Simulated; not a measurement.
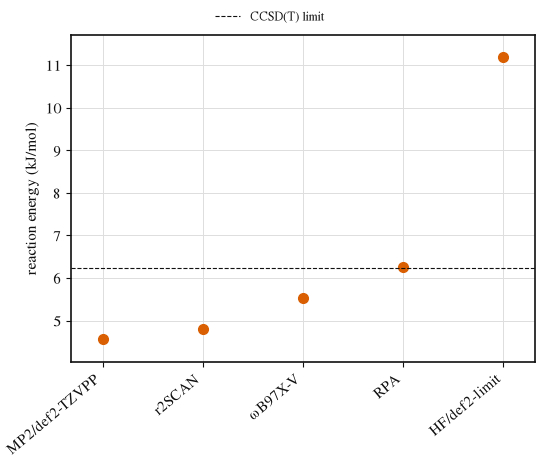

Electronic reaction energy of BSiN₂H₇O (NB(N)O[SiH3]) + CH₄O (CO) → CH₇BN₂O (COB(N)N) + SiH₄O (O[SiH3]) (SMILES in brackets) at several levels (functionals in def2-TZVPP unless a basis is named), isolated molecules at PBE0-D4 triple-zeta geometries, minima by their frequencies, no zero-point or thermal terms. The line is frozen-core CCSD(T) at the basis limit (MP2 extrapolated from triple and quadruple zeta, plus CCSD(T) less MP2 in a smaller set). RPA holds a correlation term that converges slowly with the basis, so part of the distance to the limit is basis error. No dispersion term is added to r2SCAN. The distance of MP2/def2-TZVPP to the limit includes basis error.

Which level comes closest to the line (CCSD(T) limit), and which misses most?

Answer. Closest RPA (6.2 kJ/mol), against 6.2 kJ/mol; farthest HF/def2-limit (11.2 kJ/mol).

Give the values.

Answer.
```
         level  kJ/mol  less CCSD(T) limit
MP2/def2-TZVPP     4.6                −1.7
        r2SCAN     4.8                −1.4
       ωB97X-V     5.5                −0.7
           RPA     6.2                 0.0
 HF/def2-limit    11.2                 4.9
 CCSD(T) limit     6.2                 0.0
```

Known limits of this run: one conformer of each flexible molecule.
